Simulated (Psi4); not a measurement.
**CsNa (NaCs) at CCSD(T)/def2-TZVPPD (core potential)**

What is the vertical ionisation energy of CsNa (NaCs) at CCSD(T)/def2-TZVPPD (core potential)? 

The calculation is run with Psi4 1.11.

2 further runs of the same task are left out: 2 set aside as unsound or not needed.

## (1) The structure to begin with

CsNa: 2 atoms, total charge 0, spin state singlet. SMILES: `[Na][Cs]`. The coordinates come from a PBE0-D4/def2-TZVP relaxation.

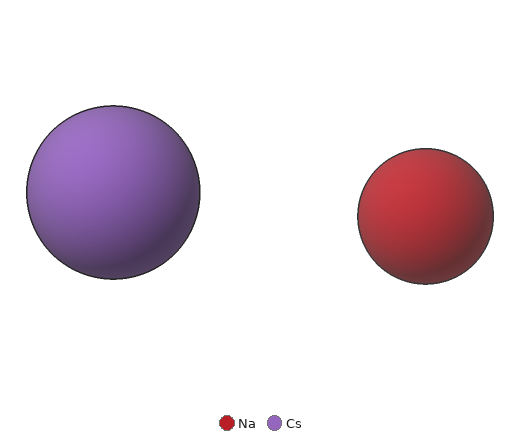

The structure, seen from a chosen angle (sodium red, caesium purple).

## (2) The energy at CCSD(T)/def2-TZVPPD (core potential)

Input file input.inp:

```
memory 2.2 GB

molecule {
  0 1
  Na
  Cs 1 3.9049
  units angstrom
  symmetry c1
  no_reorient
  no_com
}

set {
  basis def2-TZVPPD
  puream true
  e_convergence 1e-09
  d_convergence 1e-08
  scf_type pk
  num_frozen_docc 1
}

energy('ccsd(t)')
print_variables()
```

Command:

```sh
$ psi4 -i input.inp -o input.out -n 1
```

input.out, shortened:

```text
[...]
    !!!  WARNING: ECP capability is in beta. Please check occupations closely.  !!!
[...]
  Running in c1 symmetry.
[...]
  Nuclear repulsion =   13.416103832705065
[...]
  Multiplicity = 1
[...]
  Nalpha       = 10
  Nbeta        = 10
[...]
    Number of basis functions: 74
[...]
   @RHF iter   1:  -181.65214987321059   -5.05236e-01   1.96603e-03 DIIS/ADIIS
[...]
   @RHF iter  10:  -181.70384227065654   -1.29603e-11   6.09958e-09 DIIS
[...]
    Orbital Energies [Eh]
    ---------------------
    Doubly Occupied:
       1A    -40.439418     2A     -2.760504     3A     -1.481185
       4A     -1.480796     5A     -1.480796     6A     -1.319093
       7A     -0.682457     8A     -0.682457     9A     -0.680926
      10A     -0.135380
[...]
  @RHF Final Energy:  -181.70384227065654
   => Energetics <=
    Nuclear Repulsion Energy =             13.4161038327050655
    One-Electron Energy =                -287.9538651108343856
    Two-Electron Energy =                  92.8339190074727725
    Total Energy =                       -181.7038422706565370
[...]
 Multipole Moments:
 ------------------------------------------------------------------------------------
     Multipole            Electronic (a.u.)      Nuclear  (a.u.)        Total (a.u.)
 ------------------------------------------------------------------------------------
 L = 1.  Multiply by 2.5417464519 to convert [e a0] to [Debye]
 Dipole X            :          0.0000000            0.0000000            0.0000000
 Dipole Y            :         -0.0000000            0.0000000           -0.0000000
 Dipole Z            :         61.7896238          -59.4070132            2.3826106
 Magnitude           :                                                    2.3826106
[...]
      * MP2 total energy                      = -182.027281172962006
[...]
      * CCSD total energy                     = -182.050267234477616
[...]
      * CCSD(T) total energy                  = -182.058505624693424
[...]
```

It took 76 s on 1 thread of Intel Xeon at 2.50GHz (Skylake/Cascade Lake), shared host; peak memory 0.49 GiB.

## (3) The doublet cation, same level

Input file input.json:

```json
{
 "schema_name": "qcschema_input",
 "schema_version": 1,
 "molecule": {
  "schema_name": "qcschema_molecule",
  "schema_version": 2,
  "symbols": ["Na", "Cs"],
  "geometry": [0.0, 0.0, -0.48998709, 0.0, 0.0, 6.88920446],
  "molecular_charge": 1,
  "molecular_multiplicity": 2,
  "fix_symmetry": "c1",
  "fix_com": true,
  "fix_orientation": true
 },
 "driver": "energy",
 "model": {
  "method": "ccsd(t)",
  "basis": "def2-TZVPPD"
 },
 "keywords": {
  "reference": "uhf",
  "puream": true,
  "e_convergence": 1e-09,
  "d_convergence": 1e-08,
  "scf_type": "pk",
  "num_frozen_docc": 1,
  "maxiter": 100
 }
}
```

Command:

```sh
$ psi4 --qcschema input.json -n 1 --memory 2200MB
```

stdout, shortened:

```text
[...]
    !!!  WARNING: ECP capability is in beta. Please check occupations closely.  !!!
[...]
  Running in c1 symmetry.
[...]
  Nuclear repulsion =   13.416103827796691
[...]
  Multiplicity = 2
[...]
  Nalpha       = 10
  Nbeta        = 9
[...]
    Number of basis functions: 74
[...]
   @UHF iter   1:  -181.54126375742848   -3.94355e-01   1.50113e-03 DIIS/ADIIS
[...]
   @UHF iter  12:  -181.58451752645379   -1.32729e-11   7.61891e-09 DIIS
[...]
   @S^2 Observed:                7.501967782E-01
[...]
    Orbital Energies [Eh]
    ---------------------
    Alpha Occupied:
       1A    -40.613348     2A     -2.936134     3A     -1.655508
       4A     -1.654554     5A     -1.654554     6A     -1.467302
       7A     -0.831305     8A     -0.829862     9A     -0.829862
      10A     -0.324358
    Alpha Virtual:
      11A     -0.105322    12A     -0.091766    13A     -0.091766
      14A     -0.071734    15A     -0.063843    16A     -0.063843
      17A     -0.061991    18A     -0.053085    19A     -0.053085
      20A     -0.037626    21A     -0.037626    22A     -0.033225
      23A     -0.031216    24A     -0.020122    25A     -0.020122
[...]
  @UHF Final Energy:  -181.58451752645379
   => Energetics <=
    Nuclear Repulsion Energy =             13.4161038277966913
    One-Electron Energy =                -284.7583980371948087
    Two-Electron Energy =                  89.7577766829443249
    Total Energy =                       -181.5845175264537943
  UHF NO Occupations:
  HONO-2 :    8  A 1.9999880
  HONO-1 :    9  A 1.9999374
[...]
 Multipole Moments:
 ------------------------------------------------------------------------------------
     Multipole            Electronic (a.u.)      Nuclear  (a.u.)        Total (a.u.)
 ------------------------------------------------------------------------------------
 L = 1.  Multiply by 2.5417464519 to convert [e a0] to [Debye]
 Dipole X            :          0.0000000            0.0000000            0.0000000
 Dipole Y            :          0.0000000            0.0000000            0.0000000
 Dipole Z            :        -51.6746471           56.6129822            4.9383351
 Magnitude           :                                                    4.9383351
[...]
      * MP2 total energy                      = -181.882945931594151
[...]
      * CCSD total energy                     = -181.901647917148608
[...]
      * CCSD(T) total energy                     = -181.907695737636146
[...]
```

The result, in JSON:

```text
{
 "driver": "energy",
 "model": {
  "method": "ccsd(t)",
  "basis": "def2-TZVPPD"
 },
 "success": true,
 "return_result": -181.90769573763615,
 "properties": {
  "calcinfo_nbasis": 74,
  "calcinfo_nmo": 74,
  "calcinfo_nalpha": 10,
  "calcinfo_nbeta": 9,
  "calcinfo_natom": 2,
  "nuclear_repulsion_energy": 13.416103827796691,
  "return_energy": -181.90769573763615,
  "scf_one_electron_energy": -284.7583980371948,
  "scf_two_electron_energy": 89.75777668294432,
  "scf_dipole_moment": [2.0596370765742792e-08, 5.8698911850725744e-09, 4.938335098231114],
  "scf_total_energy": -181.5845175264538,
  "scf_iterations": 12,
  "mp2_same_spin_correlation_energy": -0.0806122082452424,
  "mp2_opposite_spin_correlation_energy": -0.21781619689460935,
  "mp2_singles_energy": -4.522469499679508e-28,
  "mp2_doubles_energy": -0.29842840513985175,
  "mp2_correlation_energy": -0.29842840513985175,
  "mp2_total_energy": -181.88294593159415,
  "ccsd_same_spin_correlation_energy": -0.07890371725678155,
  "ccsd_opposite_spin_correlation_energy": -0.2382266734375238,
  "ccsd_singles_energy": -4.059626624499327e-18,
  "ccsd_doubles_energy": -0.3171303906943054,
  "ccsd_correlation_energy": -0.3171303906943054,
  "ccsd_total_energy": -181.9016479171486,
  "ccsd_iterations": 15,
  "ccsd_prt_pr_correlation_energy": -0.32317821118184,
  "ccsd_prt_pr_total_energy": -181.90769573763615
 }
}
```

It took 2.1 min on 1 thread of Intel Xeon at 2.50GHz (Skylake/Cascade Lake), shared host; peak memory 0.51 GiB.

## (4) What came out

Level: CCSD(T)/def2-TZVPPD (core potential), 1 core orbital frozen.

```
                                                                  quantity          value
                                                singlet CsNa: total energy  -182.05851 Eh
                         singlet CsNa: HOMO energy (Hartree–Fock orbitals)       -3.68 eV
                         singlet CsNa: LUMO energy (Hartree–Fock orbitals)       -0.07 eV
                       singlet CsNa: HOMO–LUMO gap (Hartree–Fock orbitals)        3.62 eV
                  singlet CsNa: correlation energy (1 core orbital frozen)     -354.7 mEh
                                              singlet CsNa: (T) correction      -8.24 mEh
                                               singlet CsNa: T1 diagnostic          0.016
                                              doublet cation: total energy  -181.90770 Eh
doublet cation: HOMO energy (Hartree–Fock orbitals) (highest over α and β)       -8.83 eV
 doublet cation: LUMO energy (Hartree–Fock orbitals) (lowest over α and β)       -3.13 eV
                doublet cation: correlation energy (1 core orbital frozen)     -323.2 mEh
                                            doublet cation: (T) correction      -6.05 mEh
                         doublet cation: ⟨S²⟩ of the reference determinant          0.750
                                             doublet cation: T1 diagnostic          0.010
                        vertical ionisation energy (to the doublet cation)       4.104 eV
```

The vertical ionisation energy comes to 4.10 eV (396 kJ/mol). The triples (singlet CsNa) make up 2.3 % of the correlation energy. The triples (doublet cation) make up 1.9 % of the correlation energy.
